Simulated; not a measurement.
# Run report: Pb11Si3C2, geometry relaxation (part 1 of 3)

Pb11Si3C2 (P1, 16 atoms in the cell), computed with DFT PBE, scalar-relativistic, plane waves, PAW, no spin polarisation.

The structure was built on a prototype by a generator; it need not be a known phase. It belongs to a series of runs on one base structure; here: elements placed on the diamond lattice at random, relaxed further on a centred mesh. Figures and captions count atoms from 1; the log counts them from 0 in places.

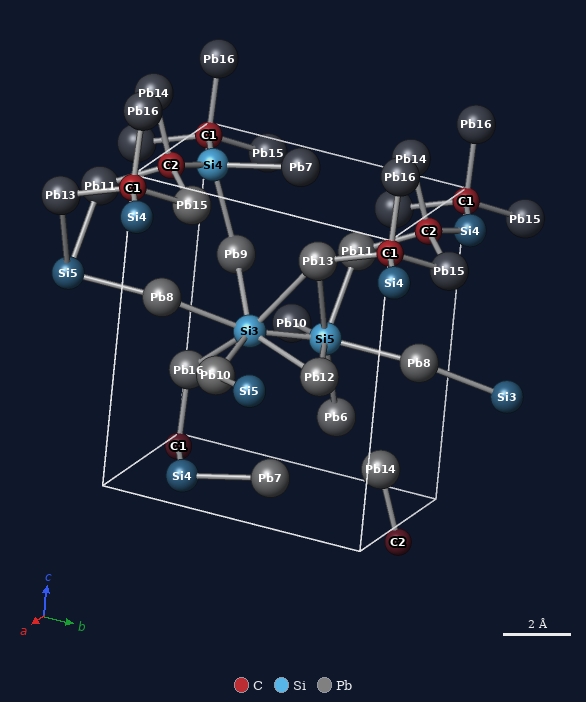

Fig. 1: The starting structure (ball-and-stick view of the cell of the calculation, set on other vectors, seen slightly off an axis; neighbours outside the cell are drawn fainter; atoms are numbered from 1 in the order of the input). An atom can appear more than once, as a periodic image.

**The input**
```yaml
crystal:
  lattice:
    - [-5.2375916256, 6.2121954222, 0.484534655]
    - [-6.714303556, -0.9921772754, 7.1967209423]
    - [-0.6199505147, 6.0767795625, 5.5845931522]
  atoms:
    - { symbol: C, position: [0.0076253978, 0.9583739881, 0.0366512072] }
    - { symbol: C, position: [0.5396514647, 0.9373937319, 0.5178277081] }
    - { symbol: Si, position: [0.8969584204, 0.4804972699, 0.9773866339] }
    - { symbol: Si, position: [0.8352925495, 0.9299726736, 0.3362304117] }
    - { symbol: Si, position: [0.2302642293, 0.5040679834, 0.8943186537] }
    - { symbol: Pb, position: [0.5310869787, 0.1962108482, 0.8875042323] }
    - { symbol: Pb, position: [0.9898326214, 0.0479103496, 0.4644732579] }
    - { symbol: Pb, position: [0.5119362684, 0.528377722, 0.9832803778] }
    - { symbol: Pb, position: [0.0360538412, 0.6434190999, 0.5152982777] }
    - { symbol: Pb, position: [0.4855296622, 0.4065929579, 0.460397217] }
    - { symbol: Pb, position: [0.42949682, 0.7698210803, 0.4774410593] }
    - { symbol: Pb, position: [0.898537535, 0.4789703682, 0.3617365429] }
    - { symbol: Pb, position: [0.8994957648, 0.8261076263, 0.947035612] }
    - { symbol: Pb, position: [0.3742097806, 0.173407397, 0.3811369797] }
    - { symbol: Pb, position: [0.3844853444, 0.9051504297, 0.8898309] }
    - { symbol: Pb, position: [0.9568202013, 0.2253054737, 0.852690599] }
  symmetry: { detect: false }
basis:
  ecutwfc: 420
kpoints:
  mp_grid: { grid: [4, 3, 4] }
hamiltonian:
  xc: pbe
scf:
  occupations: { method: gaussian, width: 0.1 }
  lower_state_search: "off"
output:
  forces: true
  stress: true
  eigenvalues: true
relax:
  adjacent_minimum: "off"
  f_tol: 0.04
  max_steps: 25
  cell: { stress_tol: 0.3 }
```

Launched with:
```bash
dft run input.yaml --threads 4 --pin off --max-ram 9216MiB --backend cpu --events-out ev --progress --plain --runs-dir out
```

**Log**
```
Engine: dft, x86_64-unknown-linux-gnu
Pseudopotentials: kind: paw
Pseudopotential: C, paw, valence charge 4, recommended cutoff 420 eV (normal), C.paw
Pseudopotential: Si, paw, valence charge 4, recommended cutoff 420 eV (normal), Si.paw
Pseudopotential: Pb, paw, valence charge 14, recommended cutoff 420 eV (normal), Pb.paw
Functional definition: PBE
  parameter kappa = 0.804
  parameter beta = 0.06672455060314922
  exchange = pbe_x(kappa = kappa, mu = beta*pi^2/3)
  correlation = pbe_c(beta = beta)
Crystal: 16 atoms, lattice volume = 443.228 Å³
Basis set: ecut = 420 eV, 8687 PW (Γ), exchange–correlation on 120×144×120 points (8 copies of the dense FFT grid, shifted against one another)
Bands: 105, of which v1, the nominal top of the filled ones, is band 87 counted from 1 (86 counted from 0)
Symmetry: 1 space group operations
k-points: 26 of 48 (time reversal used)
Non-local potential: C, projectors of the file, l = 0: 2, l = 1: 2, l = 2: 1
Non-local potential: Si, projectors of the file, l = 0: 2, l = 1: 2, l = 2: 2
Non-local potential: Pb, projectors of the file, l = 0: 2, l = 1: 2, l = 2: 2, l = 3: 2
PAW form: soft (Blöchl's): semilocal exchange-correlation on the pseudo side does not see the compensation charge
PAW one-centre angular grid: C, 110 points (default); XC on 64 Gauss nodes
PAW one-centre angular grid: Si, 110 points (default); XC on 64 Gauss nodes
PAW one-centre angular grid: Pb, 590 points (default); XC on 64 Gauss nodes
Initial density: superposition of atomic densities (neutral atoms: chi_scale 0, normalization atom), corrected by the library's trained network
Initial wavefunctions: pseudopotential atomic-orbital guess
Functional: x = pbe(κ = 0.804, μ = 0.2195149727645171), c = pbe(β = 0.06672455060314922)
SCF iter   1: F=—  HF=-133372.071453 eV  |F-HF|=—  |Δ(HF+E_count)|=         —  Δρ=2.06e-3  dr2=4.99e-2  ethr=1.77e-3  ⟨swp⟩=7.6  Hψ=11778  notcnv=0  defer=13
preconditioner: auto → Kerker (q_TF=auto, 2.335 Å⁻¹)  [metal: Δε(μ)=0.012 eV  Ē_g=14.712 eV  σ=0.100 eV  W_gap=0.07  n_scr=94 (ndim 8)  ℏωp=23.3 eV  f_vac=0.001  D(μ)=7.10/eV (n_scr^D=38)]
SCF iter   2: F=—  HF=-133372.072445 eV  |F-HF|=—  |Δ(HF+E_count)|=   9.91e-4  Δρ=1.23e-3  dr2=1.87e-2  ethr=2.87e-5  ⟨swp⟩=2.4  Hψ=5160  notcnv=0  defer=14
SCF iter   3: F=—  HF=-133372.070417 eV  |F-HF|=—  |Δ(HF+E_count)|=   2.03e-3  Δρ=2.97e-4  dr2=1.11e-3  ethr=1.07e-5  ⟨swp⟩=2.0  Hψ=3244  notcnv=0  defer=14
SCF iter   4: F=—  HF=-133372.070325 eV  |F-HF|=—  |Δ(HF+E_count)|=   9.19e-5  Δρ=1.52e-4  dr2=2.70e-4  ethr=6.40e-7  ⟨swp⟩=2.0  Hψ=3312  notcnv=0  defer=14
SCF iter   5: F=—  HF=-133372.070309 eV  |F-HF|=—  |Δ(HF+E_count)|=   1.63e-5  Δρ=5.70e-5  dr2=3.17e-5  ethr=1.55e-7  ⟨swp⟩=2.0  Hψ=3312  notcnv=0  defer=14
SCF iter   6: F=—  HF=-133372.070210 eV  |F-HF|=—  |Δ(HF+E_count)|=   9.88e-5  Δρ=2.25e-5  dr2=6.10e-6  ethr=1.82e-8  ⟨swp⟩=2.0  Hψ=3318  notcnv=0  defer=14
SCF iter   7: F=—  HF=-133372.070211 eV  |F-HF|=—  |Δ(HF+E_count)|=   1.04e-6  Δρ=8.38e-6  dr2=8.17e-7  ethr=3.51e-9  ⟨swp⟩=2.0  Hψ=3315  notcnv=0  defer=14
SCF iter   8: F=—  HF=-133372.070211 eV  |F-HF|=—  |Δ(HF+E_count)|=   1.21e-7  Δρ=5.35e-6  dr2=2.97e-7  ethr=4.69e-10  ⟨swp⟩=2.0  Hψ=3317  notcnv=0  defer=14
SCF iter   9: F=-133372.070211 eV  HF=-133372.070211 eV  |F-HF|=1.78e-8  |Δ(HF+E_count)|=   1.18e-8  Δρ=2.22e-6  dr2=4.53e-8  ethr=5.75e-11  ⟨swp⟩=9.9  Hψ=13960  notcnv=0
SCF 1 converged in 9 iterations: F = -133372.070211 eV  dr2 = 4.53e-8
  greatest PAW one-centre occupation: 0.979 electrons in one spin orbital (limit 2), on the Pb atom at site 12 (counted from 0), in its partial waves of l = 2
relax step   1: F+E_penalty+E_count = -133372.07021095 eV  Δ(F+E_penalty+E_count) = +0.000e0 eV  max|allowed force component| = 2.914e-1 eV/Å  Δτ_max = 0.0000 Å  P = +0.274 GPa  Ω = 443.228 Å³  (9 SCF iters, dr2 threshold 1.00e-7 eV, accepted)
Crystal: 16 atoms, lattice volume = 443.371 Å³
Basis set: ecut = 420 eV, 8679 PW (Γ), exchange–correlation on 120×144×120 points (8 copies of the dense FFT grid, shifted against one another)
Initial density: handed on by an earlier stage of this run
Initial wavefunctions: those handed on with the density
iter 1 solved again at ethr=3.96e-5 eV; its pass at ethr=3.10e-3 eV (dr2=6.90e-2 eV) is discarded
SCF iter   1: F=—  HF=-133372.226737 eV  |F-HF|=—  |Δ(HF+E_count)|=         —  Δρ=3.45e-3  dr2=6.88e-2  ethr=3.96e-5  ⟨swp⟩=1.6  Hψ=16246  notcnv=0
preconditioner: auto → Kerker (q_TF=auto, 2.334 Å⁻¹)  [metal: Δε(μ)=0.013 eV  Ē_g=14.700 eV  σ=0.100 eV  W_gap=0.07  n_scr=100 (ndim 8)  ℏωp=23.3 eV  f_vac=0.000  D(μ)=7.98/eV (n_scr^D=44)]
SCF iter   2: F=—  HF=-133372.217779 eV  |F-HF|=—  |Δ(HF+E_count)|=   8.96e-3  Δρ=2.04e-3  dr2=2.84e-2  ethr=3.96e-5  ⟨swp⟩=1.0  Hψ=2730  notcnv=0
SCF iter   3: F=—  HF=-133372.212693 eV  |F-HF|=—  |Δ(HF+E_count)|=   5.09e-3  Δρ=3.67e-4  dr2=1.53e-3  ethr=1.63e-5  ⟨swp⟩=2.0  Hψ=3549  notcnv=0
SCF iter   4: F=—  HF=-133372.212531 eV  |F-HF|=—  |Δ(HF+E_count)|=   1.62e-4  Δρ=2.03e-4  dr2=3.72e-4  ethr=8.81e-7  ⟨swp⟩=2.0  Hψ=3568  notcnv=0
SCF iter   5: F=—  HF=-133372.212503 eV  |F-HF|=—  |Δ(HF+E_count)|=   2.78e-5  Δρ=7.30e-5  dr2=6.00e-5  ethr=2.14e-7  ⟨swp⟩=2.0  Hψ=3569  notcnv=0
SCF iter   6: F=—  HF=-133372.212504 eV  |F-HF|=—  |Δ(HF+E_count)|=   3.96e-7  Δρ=2.15e-5  dr2=6.57e-6  ethr=3.45e-8  ⟨swp⟩=2.0  Hψ=3569  notcnv=0
SCF iter   7: F=-133372.212504 eV  HF=-133372.212504 eV  |F-HF|=8.16e-7  |Δ(HF+E_count)|=   6.66e-7  Δρ=1.34e-5  dr2=1.54e-6  ethr=9.20e-10  ⟨swp⟩=8.5  Hψ=12256  notcnv=0
SCF 2 converged in 7 iterations: F = -133372.212504 eV  dr2 = 1.54e-6
[... from here on the iterations of each SCF are left out, up to the last one ...]
relax step   2: F+E_penalty+E_count = -133372.21250356 eV  Δ(F+E_penalty+E_count) = -1.423e-1 eV  max|allowed force component| = 2.548e-1 eV/Å  Δτ_max = 0.1493 Å  P = -0.038 GPa  Ω = 443.371 Å³  energy of the carried Pulay correction = -3.737e-5 eV  (7 SCF iters, dr2 threshold 1.60e-6 eV, accepted)
Crystal: 16 atoms, lattice volume = 442.400 Å³
Basis set: ecut = 420 eV, 8621 PW (Γ), exchange–correlation on 120×144×120 points (8 copies of the dense FFT grid, shifted against one another)
preconditioner: auto → Kerker (q_TF=auto, 2.335 Å⁻¹)  [metal: Δε(μ)=0.015 eV  Ē_g=14.709 eV  σ=0.100 eV  W_gap=0.09  n_scr=100 (ndim 8)  ℏωp=23.3 eV  f_vac=0.001  D(μ)=7.70/eV (n_scr^D=42)]
SCF 3 converged in 8 iterations: F = -133372.250552 eV  dr2 = 2.66e-7
relax step   3: F+E_penalty+E_count = -133372.25055247 eV  Δ(F+E_penalty+E_count) = -3.805e-2 eV  max|allowed force component| = 2.508e-1 eV/Å  Δτ_max = 0.1026 Å  P = +0.087 GPa  Ω = 442.400 Å³  energy of the carried Pulay correction = +2.166e-4 eV  (8 SCF iters, dr2 threshold 1.60e-6 eV, accepted)
Crystal: 16 atoms, lattice volume = 442.945 Å³
Basis set: ecut = 420 eV, 8639 PW (Γ), exchange–correlation on 120×144×120 points (8 copies of the dense FFT grid, shifted against one another)
preconditioner: auto → Kerker (q_TF=auto, 2.335 Å⁻¹)  [metal: Δε(μ)=0.014 eV  Ē_g=14.702 eV  σ=0.100 eV  W_gap=0.08  n_scr=100 (ndim 8)  ℏωp=23.3 eV  f_vac=0.001  D(μ)=7.00/eV (n_scr^D=38)]
SCF 4 converged in 8 iterations: F = -133372.299767 eV  dr2 = 9.43e-7
relax step   4: F+E_penalty+E_count = -133372.29976676 eV  Δ(F+E_penalty+E_count) = -4.921e-2 eV  max|allowed force component| = 1.468e-1 eV/Å  Δτ_max = 0.2000 Å  P = -0.009 GPa  Ω = 442.945 Å³  energy of the carried Pulay correction = +7.400e-5 eV  (8 SCF iters, dr2 threshold 1.60e-6 eV, accepted)
Crystal: 16 atoms, lattice volume = 441.396 Å³
Basis set: ecut = 420 eV, 8607 PW (Γ), exchange–correlation on 120×144×120 points (8 copies of the dense FFT grid, shifted against one another)
preconditioner: auto → Kerker (q_TF=auto, 2.336 Å⁻¹)  [metal: Δε(μ)=0.020 eV  Ē_g=14.705 eV  σ=0.100 eV  W_gap=0.11  n_scr=98 (ndim 8)  ℏωp=23.3 eV  f_vac=0.001  D(μ)=7.40/eV (n_scr^D=42)]
SCF 5 converged in 8 iterations: F = -133372.339926 eV  dr2 = 6.04e-7
relax step   5: F+E_penalty+E_count = -133372.33992606 eV  Δ(F+E_penalty+E_count) = -4.016e-2 eV  max|allowed force component| = 9.202e-2 eV/Å  Δτ_max = 0.2000 Å  P = +0.044 GPa  Ω = 441.396 Å³  energy of the carried Pulay correction = +4.799e-4 eV  (8 SCF iters, dr2 threshold 1.35e-6 eV, accepted)
Crystal: 16 atoms, lattice volume = 441.408 Å³
Basis set: ecut = 420 eV, 8605 PW (Γ), exchange–correlation on 120×144×120 points (8 copies of the dense FFT grid, shifted against one another)
preconditioner: auto → Kerker (q_TF=auto, 2.336 Å⁻¹)  [metal: Δε(μ)=0.027 eV  Ē_g=14.713 eV  σ=0.100 eV  W_gap=0.15  n_scr=94 (ndim 8)  ℏωp=23.3 eV  f_vac=0.001  D(μ)=7.30/eV (n_scr^D=40)]
SCF 6 converged in 8 iterations: F = -133372.347544 eV  dr2 = 4.98e-7
relax step   6: F+E_penalty+E_count = -133372.34754416 eV  Δ(F+E_penalty+E_count) = -7.618e-3 eV  max|allowed force component| = 2.198e-1 eV/Å  Δτ_max = 0.1702 Å  P = +0.070 GPa  Ω = 441.408 Å³  energy of the carried Pulay correction = +4.769e-4 eV  (8 SCF iters, dr2 threshold 5.29e-7 eV, accepted)
Crystal: 16 atoms, lattice volume = 441.838 Å³
Basis set: ecut = 420 eV, 8609 PW (Γ), exchange–correlation on 120×144×120 points (8 copies of the dense FFT grid, shifted against one another)
preconditioner: auto → Kerker (q_TF=auto, 2.336 Å⁻¹)  [metal: Δε(μ)=0.036 eV  Ē_g=14.711 eV  σ=0.100 eV  W_gap=0.19  n_scr=94 (ndim 8)  ℏωp=23.3 eV  f_vac=0.001  D(μ)=7.29/eV (n_scr^D=38)]
SCF 7 converged in 8 iterations: F = -133372.389615 eV  dr2 = 2.59e-7
relax step   7: F+E_penalty+E_count = -133372.38961524 eV  Δ(F+E_penalty+E_count) = -4.207e-2 eV  max|allowed force component| = 1.049e-1 eV/Å  Δτ_max = 0.2000 Å  P = +0.045 GPa  Ω = 441.838 Å³  energy of the carried Pulay correction = +3.639e-4 eV  (8 SCF iters, dr2 threshold 1.60e-6 eV, accepted)
Crystal: 16 atoms, lattice volume = 441.436 Å³
Basis set: ecut = 420 eV, 8635 PW (Γ), exchange–correlation on 120×144×120 points (8 copies of the dense FFT grid, shifted against one another)
preconditioner: auto → Kerker (q_TF=auto, 2.336 Å⁻¹)  [metal: Δε(μ)=0.030 eV  Ē_g=14.712 eV  σ=0.100 eV  W_gap=0.17  n_scr=94 (ndim 8)  ℏωp=23.3 eV  f_vac=0.001  D(μ)=7.18/eV (n_scr^D=34)]
SCF 8 converged in 7 iterations: F = -133372.398917 eV  dr2 = 3.91e-7
relax step   8: F+E_penalty+E_count = -133372.39891676 eV  Δ(F+E_penalty+E_count) = -9.302e-3 eV  max|allowed force component| = 7.311e-2 eV/Å  Δτ_max = 0.1151 Å  P = +0.071 GPa  Ω = 441.436 Å³  energy of the carried Pulay correction = +4.694e-4 eV  (7 SCF iters, dr2 threshold 6.88e-7 eV, accepted)
Crystal: 16 atoms, lattice volume = 442.239 Å³
Basis set: ecut = 420 eV, 8653 PW (Γ), exchange–correlation on 120×144×120 points (8 copies of the dense FFT grid, shifted against one another)
preconditioner: auto → Kerker (q_TF=auto, 2.335 Å⁻¹)  [metal: Δε(μ)=0.024 eV  Ē_g=14.711 eV  σ=0.100 eV  W_gap=0.13  n_scr=94 (ndim 8)  ℏωp=23.3 eV  f_vac=0.001  D(μ)=7.10/eV (n_scr^D=34)]
SCF 9 converged in 7 iterations: F = -133372.402837 eV  dr2 = 2.03e-7
relax step   9: F+E_penalty+E_count = -133372.40283707 eV  Δ(F+E_penalty+E_count) = -3.920e-3 eV  max|allowed force component| = 4.301e-2 eV/Å  Δτ_max = 0.0358 Å  P = -0.009 GPa  Ω = 442.239 Å³  energy of the carried Pulay correction = +2.589e-4 eV  (7 SCF iters, dr2 threshold 3.34e-7 eV, accepted)
Crystal: 16 atoms, lattice volume = 442.890 Å³
Basis set: ecut = 420 eV, 8681 PW (Γ), exchange–correlation on 120×144×120 points (8 copies of the dense FFT grid, shifted against one another)
preconditioner: auto → Kerker (q_TF=auto, 2.335 Å⁻¹)  [metal: Δε(μ)=0.025 eV  Ē_g=14.712 eV  σ=0.100 eV  W_gap=0.14  n_scr=92 (ndim 8)  ℏωp=23.3 eV  f_vac=0.001  D(μ)=6.93/eV (n_scr^D=34)]
SCF 10 converged in 8 iterations: F = -133372.404095 eV  dr2 = 3.29e-8
relax step  10: F+E_penalty+E_count = -133372.40409460 eV  Δ(F+E_penalty+E_count) = -1.258e-3 eV  max|allowed force component| = 6.481e-2 eV/Å  Δτ_max = 0.0727 Å  P = -0.056 GPa  Ω = 442.890 Å³  energy of the carried Pulay correction = +8.851e-5 eV  (8 SCF iters, dr2 threshold 1.16e-7 eV, accepted)
Crystal: 16 atoms, lattice volume = 442.124 Å³
Basis set: ecut = 420 eV, 8645 PW (Γ), exchange–correlation on 120×144×120 points (8 copies of the dense FFT grid, shifted against one another)
preconditioner: auto → Kerker (q_TF=auto, 2.336 Å⁻¹)  [metal: Δε(μ)=0.047 eV  Ē_g=14.711 eV  σ=0.100 eV  W_gap=0.25  n_scr=92 (ndim 8)  ℏωp=23.3 eV  f_vac=0.001  D(μ)=6.81/eV (n_scr^D=34)]
SCF 11 converged in 6 iterations: F = -133372.406131 eV  dr2 = 2.13e-7
relax step  11: F+E_penalty+E_count = -133372.40613087 eV  Δ(F+E_penalty+E_count) = -2.036e-3 eV  max|allowed force component| = 3.238e-2 eV/Å  Δτ_max = 0.0315 Å  P = -0.016 GPa  Ω = 442.124 Å³  energy of the carried Pulay correction = +2.890e-4 eV  (6 SCF iters, dr2 threshold 2.63e-7 eV, accepted)
Initial wavefunctions: pseudopotential atomic-orbital guess (no wavefunctions were taken with the density)
iter 1 solved again at ethr=7.99e-8 eV; its pass at ethr=3.10e-3 eV (dr2=1.39e-4 eV) is discarded
SCF iter   1: F=—  HF=-133372.407973 eV  |F-HF|=—  |Δ(HF+E_count)|=         —  Δρ=8.46e-5  dr2=4.23e-6  ethr=7.99e-8  ⟨swp⟩=4.0  Hψ=20143  notcnv=0
preconditioner: auto → Kerker (q_TF=auto, 2.336 Å⁻¹)  [metal: Δε(μ)=0.046 eV  Ē_g=14.713 eV  σ=0.100 eV  W_gap=0.25  n_scr=92 (ndim 8)  ℏωp=23.3 eV  f_vac=0.001  D(μ)=6.82/eV (n_scr^D=34)]
SCF iter   2: F=—  HF=-133372.407746 eV  |F-HF|=—  |Δ(HF+E_count)|=   2.26e-4  Δρ=4.52e-5  dr2=1.12e-6  ethr=2.43e-9  ⟨swp⟩=2.0  Hψ=3569  notcnv=0
SCF iter   3: F=—  HF=-133372.407758 eV  |F-HF|=—  |Δ(HF+E_count)|=   1.17e-5  Δρ=5.33e-6  dr2=1.38e-7  ethr=6.42e-10  ⟨swp⟩=2.1  Hψ=3746  notcnv=0
SCF iter   4: F=—  HF=-133372.407758 eV  |F-HF|=—  |Δ(HF+E_count)|=   5.52e-8  Δρ=1.15e-6  dr2=2.25e-8  ethr=7.91e-11  ⟨swp⟩=2.0  Hψ=3570  notcnv=0
SCF iter   5: F=-133372.407758 eV  HF=-133372.407758 eV  |F-HF|=1.25e-9  |Δ(HF+E_count)|=   3.90e-9  Δρ=4.38e-7  dr2=2.76e-9  ethr=3.31e-12  ⟨swp⟩=8.2  Hψ=11327  notcnv=0
SCF 12 converged in 5 iterations: F = -133372.407758 eV  dr2 = 2.76e-9
relax step  12: F+E_penalty+E_count = -133372.40775794 eV  Δ(F+E_penalty+E_count) = -1.627e-3 eV  max|allowed force component| = 3.203e-2 eV/Å  Δτ_max = 0.0000 Å  P = -0.014 GPa  Ω = 442.124 Å³  stress off target by 7.62e-2 GPa  SCF on the basis re-selected at this cell (its energy is not comparable with the rows above)  (5 SCF iters)
```

Timing: the PBE cell relaxation behind this (16 atoms in its input) needed 4.1 min (wall time) on 4 threads of Intel Xeon 6975P-C (Granite Rapids), with a peak memory of 1.9 GiB. The host was shared, and the program was a development build.
